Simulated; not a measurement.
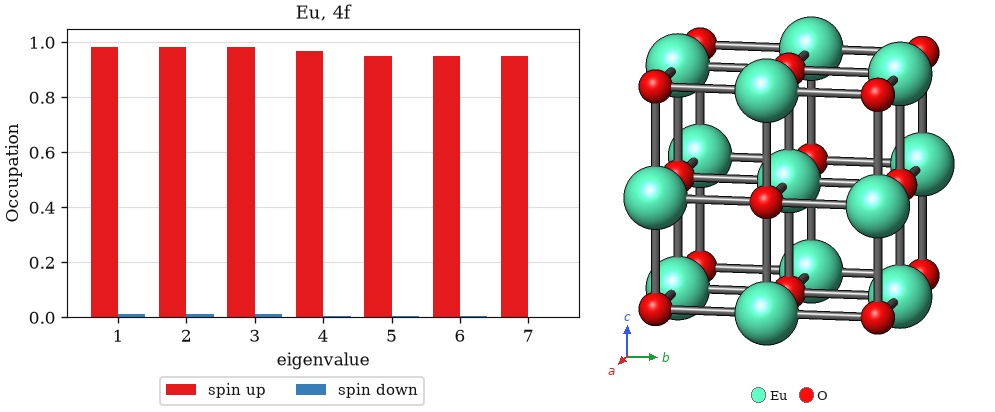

Eigenvalues of the local occupation matrix of the f shell (Löwdin-orthogonalised atomic projectors). The structure is drawn too. System: EuO, space group Fm-3m, 2 atoms in the cell. DFT PBEsol, scalar-relativistic, plane waves, PAW, spin-polarised, 6×6×6 k mesh, 420 eV cutoff, Gaussian smearing of 0.1 eV.

Counting eigenvalues over 0.6 as filled, Eu has 7 filled f states (f⁷), 7 up and 0 down; the eigenvalues sum to 6.8.

The run may have settled in a state above the lowest, so this need not be the ground state. The k mesh is coarse for this system. The cell is at −10 GPa in this functional. Spin-orbit coupling is left out, which matters for Eu. Open shells can settle in several states, and this one need not be the lowest.

Run time: the PBEsol single point behind this (2 atoms in its input) took 0.72 s on 8 threads of Arm Neoverse V2, with a peak memory of 0.32 GiB. The host was shared, and the program was a development build.
